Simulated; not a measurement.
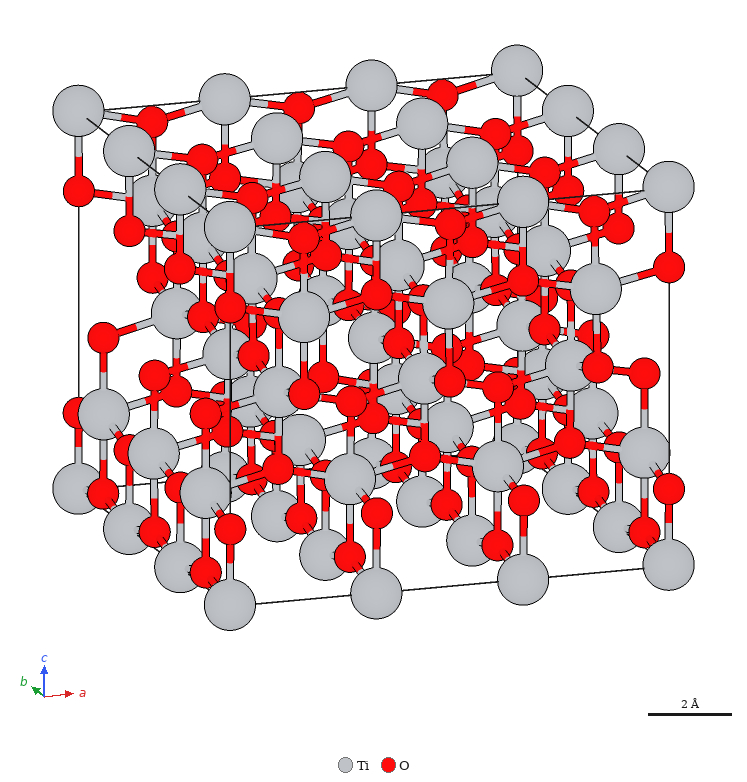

The starting structure (ball-and-stick view of the cell of the calculation, seen slightly off an axis). An atom can appear more than once, as a periodic image. Near neighbours in the periodic cell (some may lie outside the picture): Ti has 6 O at 1.86 to 2.06 Å; Ti has 5 O at 1.86 to 2.01 Å; O has 3 Ti at 1.86 to 2.06 Å.

# Geometry relaxation of Ti₃₆O₇₁ (part 1 of 3)

Ti₃₆O₇₁ (defect cell, 107 atoms in the cell), computed with DFT, PBEsol, PAW, plane waves.

### The input
```yaml
crystal:
  lattice:
    - [11.311282, 0.000005, -0.000027]
    - [0.000005, 11.311282, -0.000027]
    - [-0.000023, -0.000023, 9.548388]
  atoms:
    - { symbol: Ti, position: [0.999682, 0.002384, 0.003242] }
    - { symbol: Ti, position: [0.000489, 0.332483, 0.001534] }
    - { symbol: Ti, position: [0.999439, 0.666529, 0.999966] }
    - { symbol: Ti, position: [0.333142, 0.001856, 0.998455] }
    - { symbol: Ti, position: [0.331236, 0.332968, 0.998862] }
    - { symbol: Ti, position: [0.336346, 0.665683, 0.998008] }
    - { symbol: Ti, position: [0.667723, 0.001681, 0.999263] }
    - { symbol: Ti, position: [0.667013, 0.334761, 0.000327] }
    - { symbol: Ti, position: [0.666631, 0.664208, 0.002325] }
    - { symbol: Ti, position: [0.001330, 0.167229, 0.248967] }
    - { symbol: Ti, position: [0.998909, 0.503252, 0.249775] }
    - { symbol: Ti, position: [0.998499, 0.831521, 0.252636] }
    - { symbol: Ti, position: [0.330473, 0.168496, 0.249738] }
    - { symbol: Ti, position: [0.332460, 0.503977, 0.249790] }
    - { symbol: Ti, position: [0.332933, 0.831801, 0.250676] }
    - { symbol: Ti, position: [0.666409, 0.164265, 0.249524] }
    - { symbol: Ti, position: [0.667280, 0.497894, 0.250761] }
    - { symbol: Ti, position: [0.665399, 0.832878, 0.248454] }
    - { symbol: Ti, position: [0.167428, 0.999593, 0.748275] }
    - { symbol: Ti, position: [0.162830, 0.332354, 0.748275] }
    - { symbol: Ti, position: [0.167429, 0.666650, 0.752566] }
    - { symbol: Ti, position: [0.497064, 0.001636, 0.748629] }
    - { symbol: Ti, position: [0.498301, 0.332457, 0.747580] }
    - { symbol: Ti, position: [0.500590, 0.665794, 0.754050] }
    - { symbol: Ti, position: [0.833064, 0.000688, 0.751409] }
    - { symbol: Ti, position: [0.832580, 0.335030, 0.749639] }
    - { symbol: Ti, position: [0.831748, 0.667902, 0.750267] }
    - { symbol: Ti, position: [0.169596, 0.169040, 0.497620] }
    - { symbol: Ti, position: [0.166962, 0.495846, 0.497661] }
    - { symbol: Ti, position: [0.165190, 0.831310, 0.502530] }
    - { symbol: Ti, position: [0.499171, 0.166811, 0.498946] }
    - { symbol: Ti, position: [0.501511, 0.504166, 0.502192] }
    - { symbol: Ti, position: [0.498668, 0.833823, 0.499011] }
    - { symbol: Ti, position: [0.833961, 0.166262, 0.497761] }
    - { symbol: Ti, position: [0.838888, 0.501222, 0.499574] }
    - { symbol: Ti, position: [0.832547, 0.833554, 0.498634] }
    - { symbol: O, position: [0.999418, 0.999348, 0.204440] }
    - { symbol: O, position: [0.001565, 0.334258, 0.211248] }
    - { symbol: O, position: [0.000614, 0.666808, 0.208020] }
    - { symbol: O, position: [0.334029, 0.000536, 0.210517] }
    - { symbol: O, position: [0.332560, 0.332845, 0.208125] }
    - { symbol: O, position: [0.331265, 0.665267, 0.211470] }
    - { symbol: O, position: [0.668161, 0.997425, 0.209493] }
    - { symbol: O, position: [0.665585, 0.335078, 0.208940] }
    - { symbol: O, position: [0.667256, 0.666546, 0.207024] }
    - { symbol: O, position: [0.001010, 0.165654, 0.458781] }
    - { symbol: O, position: [0.000079, 0.499966, 0.456560] }
    - { symbol: O, position: [0.998094, 0.832666, 0.454694] }
    - { symbol: O, position: [0.332616, 0.164322, 0.456067] }
    - { symbol: O, position: [0.334051, 0.832618, 0.456756] }
    - { symbol: O, position: [0.667775, 0.166996, 0.457235] }
    - { symbol: O, position: [0.665990, 0.499623, 0.457496] }
    - { symbol: O, position: [0.664042, 0.835708, 0.458011] }
    - { symbol: O, position: [0.000215, 0.163548, 0.039386] }
    - { symbol: O, position: [0.999803, 0.499183, 0.043299] }
    - { symbol: O, position: [0.998124, 0.834218, 0.041848] }
    - { symbol: O, position: [0.329753, 0.166603, 0.044728] }
    - { symbol: O, position: [0.333553, 0.498390, 0.044140] }
    - { symbol: O, position: [0.336557, 0.833688, 0.044175] }
    - { symbol: O, position: [0.665862, 0.165874, 0.039762] }
    - { symbol: O, position: [0.665072, 0.498628, 0.044795] }
    - { symbol: O, position: [0.664654, 0.832161, 0.041872] }
    - { symbol: O, position: [0.998966, 0.997019, 0.792232] }
    - { symbol: O, position: [0.999554, 0.332391, 0.791930] }
    - { symbol: O, position: [0.001091, 0.668971, 0.787671] }
    - { symbol: O, position: [0.332920, 0.998531, 0.790639] }
    - { symbol: O, position: [0.334069, 0.335606, 0.790241] }
    - { symbol: O, position: [0.332878, 0.665767, 0.791466] }
    - { symbol: O, position: [0.666903, 0.999124, 0.791442] }
    - { symbol: O, position: [0.666887, 0.333408, 0.790705] }
    - { symbol: O, position: [0.665614, 0.666712, 0.790366] }
    - { symbol: O, position: [0.166129, 0.165739, 0.295272] }
    - { symbol: O, position: [0.165940, 0.500652, 0.291087] }
    - { symbol: O, position: [0.165487, 0.835989, 0.293974] }
    - { symbol: O, position: [0.501665, 0.167960, 0.292234] }
    - { symbol: O, position: [0.498845, 0.500241, 0.291255] }
    - { symbol: O, position: [0.500107, 0.835306, 0.296618] }
    - { symbol: O, position: [0.831500, 0.167563, 0.293084] }
    - { symbol: O, position: [0.833854, 0.500185, 0.293797] }
    - { symbol: O, position: [0.832576, 0.834423, 0.293573] }
    - { symbol: O, position: [0.167280, 0.000404, 0.956321] }
    - { symbol: O, position: [0.165045, 0.333029, 0.960851] }
    - { symbol: O, position: [0.165550, 0.664821, 0.960010] }
    - { symbol: O, position: [0.502519, 0.001936, 0.957150] }
    - { symbol: O, position: [0.498390, 0.331614, 0.955660] }
    - { symbol: O, position: [0.499573, 0.668735, 0.957967] }
    - { symbol: O, position: [0.829655, 0.001010, 0.956039] }
    - { symbol: O, position: [0.832224, 0.335166, 0.956369] }
    - { symbol: O, position: [0.834358, 0.665530, 0.956789] }
    - { symbol: O, position: [0.168422, 0.000701, 0.544137] }
    - { symbol: O, position: [0.168324, 0.334139, 0.542738] }
    - { symbol: O, position: [0.168265, 0.667443, 0.542634] }
    - { symbol: O, position: [0.500906, 0.002121, 0.541118] }
    - { symbol: O, position: [0.498372, 0.332054, 0.541766] }
    - { symbol: O, position: [0.499973, 0.668486, 0.538549] }
    - { symbol: O, position: [0.837462, 0.000163, 0.543484] }
    - { symbol: O, position: [0.832167, 0.335923, 0.541513] }
    - { symbol: O, position: [0.836554, 0.668912, 0.542531] }
    - { symbol: O, position: [0.167904, 0.166770, 0.706800] }
    - { symbol: O, position: [0.169495, 0.497706, 0.704410] }
    - { symbol: O, position: [0.165713, 0.831197, 0.705588] }
    - { symbol: O, position: [0.497467, 0.167315, 0.705806] }
    - { symbol: O, position: [0.502700, 0.498271, 0.708446] }
    - { symbol: O, position: [0.500659, 0.837972, 0.706720] }
    - { symbol: O, position: [0.833636, 0.167252, 0.709342] }
    - { symbol: O, position: [0.831856, 0.501147, 0.702775] }
    - { symbol: O, position: [0.831727, 0.834066, 0.703154] }
  symmetry: { detect: false }
kpoints:
  mp_grid: { grid: [1, 1, 1], shift: [0.25, 0.25, 0.25] }
hamiltonian:
  xc: pbesol
scf:
  occupations: { method: fermi_dirac, width: 0.01 }
relax:
  f_tol: 0.03
  max_steps: 80
  escape_saddle: false
  adjacent_minimum: "off"
output:
  forces: true
  eigenvalues: true
  populations: true
```

Run on 1 × NVIDIA H100 80GB HBM3, 4 threads of AMD EPYC, 65 GiB of memory available, shared host.

Launched with:
```bash
dft run in.yaml --threads 4 --pin off --max-ram 61750MiB --runs-dir r --events-out ev --progress --plain --backend cuda --devices 0, --max-vram 37GiB
```

### Log
```
Pseudopotentials: kind: paw
Functional definition: PBEsol
  exchange = pbesol_x
  correlation = pbesol_c
Crystal: 107 atoms, lattice volume = 1221.669 Å³
Basis set: ecut = 420 eV, 23803 PW (Γ), exchange–correlation on 160×160×128 points (8 copies of the dense FFT grid, shifted against one another)
Bands: 536, of which v1, the nominal top of the filled ones, is band 429 counted from 1 (428 counted from 0)
Symmetry: 1 space group operations
k-points: 1
Non-local potential: Ti, projectors of the file, l = 0: 3, l = 1: 2, l = 2: 3, l = 3: 1
Non-local potential: O, projectors of the file, l = 0: 2, l = 1: 2, l = 2: 1
PAW form: soft (Blöchl's): semilocal exchange-correlation on the pseudo side does not see the compensation charge
PAW frozen core: Ti, regenerated for the run's functional, and the local potential with it (the file was generated under x = pbe(κ = 0.804, μ = 0.2195149727645171), c = pbe(β = 0.06672455060314922))
PAW frozen core: O, regenerated for the run's functional, and the local potential with it (the file was generated under x = pbe(κ = 0.804, μ = 0.2195149727645171), c = pbe(β = 0.06672455060314922))
PAW one-centre angular grid: Ti, 590 points (default); XC on 64 Gauss nodes
PAW one-centre angular grid: O, 110 points (default); XC on 64 Gauss nodes
Initial density: superposition of atomic densities (neutral atoms: chi_scale 0, normalization atom), corrected by the library's trained network
Initial wavefunctions: pseudopotential atomic-orbital guess
Functional: x = pbesol(κ = 0.804, μ = 0.12345679012345678), c = pbesol(β = 0.046)
SCF iter   1: F=—  HF=-129031.572748 eV  |F-HF|=—  |Δ(HF+E_count)|=         —  Δρ=1.70e-2  dr2=3.94e0  ethr=1.77e-3  ⟨swp⟩=5.0  Hψ=1945  notcnv=0  defer=79
preconditioner: auto → Resta (q_TF=auto, 2.572 Å⁻¹)  ε∞=8.0  [insulator: Δε(μ)=0.846 eV  Ē_g=9.565 eV  σ=0.010 eV  W_gap=1.00  n_scr=346 (ndim 8)  ℏωp=25.4 eV  f_vac=0.101  D(μ)=0.00/eV (n_scr^D=0)  ε∞_Penn≈8.0]
SCF iter   2: F=—  HF=-129030.878610 eV  |F-HF|=—  |Δ(HF+E_count)|=   6.94e-1  Δρ=7.35e-3  dr2=7.86e-1  ethr=4.59e-4  ⟨swp⟩=2.0  Hψ=836  notcnv=0  defer=102
SCF iter   3: F=—  HF=-129030.756726 eV  |F-HF|=—  |Δ(HF+E_count)|=   1.22e-1  Δρ=2.92e-3  dr2=1.99e-1  ethr=9.17e-5  ⟨swp⟩=4.0  Hψ=736  notcnv=0  defer=102
SCF iter   4: F=—  HF=-129030.728121 eV  |F-HF|=—  |Δ(HF+E_count)|=   2.86e-2  Δρ=1.28e-3  dr2=5.16e-2  ethr=2.32e-5  ⟨swp⟩=4.0  Hψ=837  notcnv=0  defer=102
SCF iter   5: F=—  HF=-129030.712331 eV  |F-HF|=—  |Δ(HF+E_count)|=   1.58e-2  Δρ=9.03e-4  dr2=1.71e-2  ethr=6.02e-6  ⟨swp⟩=2.0  Hψ=1018  notcnv=0  defer=102
SCF iter   6: F=—  HF=-129030.719145 eV  |F-HF|=—  |Δ(HF+E_count)|=   6.81e-3  Δρ=2.64e-4  dr2=1.24e-3  ethr=1.99e-6  ⟨swp⟩=3.0  Hψ=836  notcnv=0  defer=102
SCF iter   7: F=—  HF=-129030.719259 eV  |F-HF|=—  |Δ(HF+E_count)|=   1.14e-4  Δρ=1.38e-4  dr2=3.08e-4  ethr=1.44e-7  ⟨swp⟩=2.0  Hψ=932  notcnv=0  defer=102
SCF iter   8: F=—  HF=-129030.719384 eV  |F-HF|=—  |Δ(HF+E_count)|=   1.25e-4  Δρ=7.82e-5  dr2=8.75e-5  ethr=3.59e-8  ⟨swp⟩=2.0  Hψ=828  notcnv=0  defer=102
SCF iter   9: F=-129030.719401 eV  HF=-129030.719399 eV  |F-HF|=1.94e-6  |Δ(HF+E_count)|=   1.59e-5  Δρ=2.66e-5  dr2=1.24e-5  ethr=2.62e-9  ⟨swp⟩=8.0  Hψ=2474  notcnv=0
SCF 1 converged in 9 iterations: F = -129030.719401 eV  dr2 = 1.24e-5
  greatest PAW one-centre occupation: 0.999 electrons in one spin orbital (limit 2), on the Ti atom at site 32 (counted from 0), in its partial waves of l = 0
relax step   1: F+E_penalty+E_count = -129030.71940138 eV  Δ(F+E_penalty+E_count) = +0.000e0 eV  max|allowed force component| = 1.379e0 eV/Å  Δτ_max = 0.0000 Å  (9 SCF iters, dr2 threshold 2.25e-5 eV, accepted)
Initial density: handed on by an earlier stage of this run
Initial wavefunctions: those handed on with the density
iter 1 solved again at ethr=2.19e-4 eV; its pass at ethr=3.10e-3 eV (dr2=1.88e0 eV) is discarded
SCF iter   1: F=—  HF=-129031.537213 eV  |F-HF|=—  |Δ(HF+E_count)|=         —  Δρ=6.03e-3  dr2=1.29e0  ethr=2.19e-4  ⟨swp⟩=1.0  Hψ=1334  notcnv=0  defer=97
preconditioner: auto → LDOS  [insulator: Δε(μ)=0.036 eV  Ē_g=9.668 eV  σ=0.010 eV  W_gap=0.71  n_scr=346 (ndim 8)  ℏωp=25.4 eV  f_vac=0.096  D(μ)=49.13/eV (n_scr^D=404)  ε∞_Penn≈7.9  β→1.0]
SCF iter   2: F=—  HF=-129031.536618 eV  |F-HF|=—  |Δ(HF+E_count)|=   5.95e-4  Δρ=4.83e-3  dr2=4.46e-1  ethr=1.50e-4  ⟨swp⟩=4.0  Hψ=745  notcnv=0  defer=97
SCF iter   3: F=—  HF=-129031.515449 eV  |F-HF|=—  |Δ(HF+E_count)|=   2.12e-2  Δρ=3.22e-3  dr2=1.70e-1  ethr=5.20e-5  ⟨swp⟩=4.0  Hψ=747  notcnv=0  defer=97
SCF iter   4: F=—  HF=-129031.497125 eV  |F-HF|=—  |Δ(HF+E_count)|=   1.83e-2  Δρ=1.62e-3  dr2=3.83e-2  ethr=1.98e-5  ⟨swp⟩=3.0  Hψ=718  notcnv=0  defer=97
SCF iter   5: F=—  HF=-129031.488188 eV  |F-HF|=—  |Δ(HF+E_count)|=   8.94e-3  Δρ=6.68e-4  dr2=8.69e-3  ethr=4.47e-6  ⟨swp⟩=2.0  Hψ=758  notcnv=0  defer=97
SCF iter   6: F=—  HF=-129031.487757 eV  |F-HF|=—  |Δ(HF+E_count)|=   4.30e-4  Δρ=3.74e-4  dr2=3.40e-3  ethr=1.01e-6  ⟨swp⟩=2.0  Hψ=653  notcnv=0  defer=97
SCF iter   7: F=—  HF=-129031.487503 eV  |F-HF|=—  |Δ(HF+E_count)|=   2.54e-4  Δρ=1.79e-4  dr2=7.50e-4  ethr=3.96e-7  ⟨swp⟩=2.0  Hψ=567  notcnv=0  defer=97
SCF iter   8: F=—  HF=-129031.487451 eV  |F-HF|=—  |Δ(HF+E_count)|=   5.23e-5  Δρ=1.11e-4  dr2=1.49e-4  ethr=8.74e-8  ⟨swp⟩=2.0  Hψ=640  notcnv=0  defer=97
relax step   2: F+E_penalty+E_count = -129031.48742593 eV  Δ(F+E_penalty+E_count) = -7.680e-1 eV  max|allowed force component| = 5.954e-1 eV/Å  Δτ_max = 0.0597 Å  (9 SCF iters, dr2 threshold 1.00e-4 eV, accepted)
preconditioner: auto → LDOS  [insulator: Δε(μ)=0.102 eV  Ē_g=9.670 eV  σ=0.010 eV  W_gap=0.99  n_scr=346 (ndim 8)  ℏωp=25.4 eV  f_vac=0.096  D(μ)=2.53/eV (n_scr^D=4)  ε∞_Penn≈7.9  β→1.0]
preconditioner: auto → Resta (q_TF=auto, 2.572 Å⁻¹)  ε∞=7.9  [insulator: Δε(μ)=0.509 eV  Ē_g=9.681 eV  σ=0.010 eV  W_gap=1.00  n_scr=346 (ndim 8)  ℏωp=25.4 eV  f_vac=0.097  D(μ)=0.00/eV (n_scr^D=0)  ε∞_Penn≈7.9  β→0.5]
relax step   3: F+E_penalty+E_count = -129031.80241943 eV  Δ(F+E_penalty+E_count) = -3.150e-1 eV  max|allowed force component| = 2.875e-1 eV/Å  Δτ_max = 0.0896 Å  (14 SCF iters, dr2 threshold 2.22e-5 eV, accepted)
preconditioner: auto → LDOS  [insulator: Δε(μ)=0.090 eV  Ē_g=9.672 eV  σ=0.010 eV  W_gap=0.98  n_scr=346 (ndim 8)  ℏωp=25.4 eV  f_vac=0.096  D(μ)=4.41/eV (n_scr^D=10)  ε∞_Penn≈7.9  β→1.0]
preconditioner: auto → Resta (q_TF=auto, 2.572 Å⁻¹)  ε∞=7.9  [insulator: Δε(μ)=0.359 eV  Ē_g=9.685 eV  σ=0.010 eV  W_gap=1.00  n_scr=346 (ndim 8)  ℏωp=25.4 eV  f_vac=0.097  D(μ)=0.00/eV (n_scr^D=0)  ε∞_Penn≈7.9  β→0.5]
relax step   4: F+E_penalty+E_count = -129031.83531738 eV  Δ(F+E_penalty+E_count) = -3.290e-2 eV  max|allowed force component| = 3.203e-1 eV/Å  Δτ_max = 0.0493 Å  (11 SCF iters, dr2 threshold 1.54e-5 eV, accepted)
preconditioner: auto → Resta (q_TF=auto, 2.572 Å⁻¹)  ε∞=7.9  [insulator: Δε(μ)=0.122 eV  Ē_g=9.679 eV  σ=0.010 eV  W_gap=1.00  n_scr=346 (ndim 8)  ℏωp=25.4 eV  f_vac=0.097  D(μ)=0.93/eV (n_scr^D=0)  ε∞_Penn≈7.9]
relax step   5: F+E_penalty+E_count = -129031.86736344 eV  Δ(F+E_penalty+E_count) = -3.205e-2 eV  max|allowed force component| = 3.629e-1 eV/Å  Δτ_max = 0.0280 Å  (11 SCF iters, dr2 threshold 2.39e-5 eV, accepted)
preconditioner: auto → Resta (q_TF=auto, 2.572 Å⁻¹)  ε∞=7.8  [insulator: Δε(μ)=0.153 eV  Ē_g=9.730 eV  σ=0.010 eV  W_gap=1.00  n_scr=346 (ndim 8)  ℏωp=25.4 eV  f_vac=0.097  D(μ)=0.19/eV (n_scr^D=0)  ε∞_Penn≈7.8]
relax step   6: F+E_penalty+E_count = -129031.54528639 eV  Δ(F+E_penalty+E_count) = +3.221e-1 eV  max|allowed force component| = 3.459e0 eV/Å  Δτ_max = 0.1959 Å  (11 SCF iters, dr2 threshold 1.00e-4 eV, rejected (line search))
preconditioner: auto → Resta (q_TF=auto, 2.572 Å⁻¹)  ε∞=7.8  [insulator: Δε(μ)=0.302 eV  Ē_g=9.707 eV  σ=0.010 eV  W_gap=1.00  n_scr=346 (ndim 8)  ℏωp=25.4 eV  f_vac=0.099  D(μ)=0.00/eV (n_scr^D=0)  ε∞_Penn≈7.8]
relax step   7: F+E_penalty+E_count = -129031.94146843 eV  Δ(F+E_penalty+E_count) = -7.410e-2 eV  max|allowed force component| = 7.170e-1 eV/Å  Δτ_max = 0.0467 Å  (15 SCF iters, accepted)
preconditioner: auto → Resta (q_TF=auto, 2.572 Å⁻¹)  ε∞=7.8  [insulator: Δε(μ)=0.131 eV  Ē_g=9.707 eV  σ=0.010 eV  W_gap=1.00  n_scr=346 (ndim 8)  ℏωp=25.4 eV  f_vac=0.098  D(μ)=0.58/eV (n_scr^D=0)  ε∞_Penn≈7.8]
relax step   8: F+E_penalty+E_count = -129032.08088914 eV  Δ(F+E_penalty+E_count) = -1.394e-1 eV  max|allowed force component| = 7.303e-1 eV/Å  Δτ_max = 0.0504 Å  (9 SCF iters, dr2 threshold 1.00e-4 eV, accepted)
preconditioner: auto → Resta (q_TF=auto, 2.572 Å⁻¹)  ε∞=7.8  [insulator: Δε(μ)=0.131 eV  Ē_g=9.729 eV  σ=0.010 eV  W_gap=1.00  n_scr=346 (ndim 8)  ℏωp=25.4 eV  f_vac=0.100  D(μ)=0.56/eV (n_scr^D=0)  ε∞_Penn≈7.8]
```

Run time: the PBEsol relaxation behind this (107 atoms in its input) took 2.2 min on one NVIDIA H100 GPU, with 4 threads of AMD EPYC 7R13. The machine was shared, so the time is rough. The program was a development build.
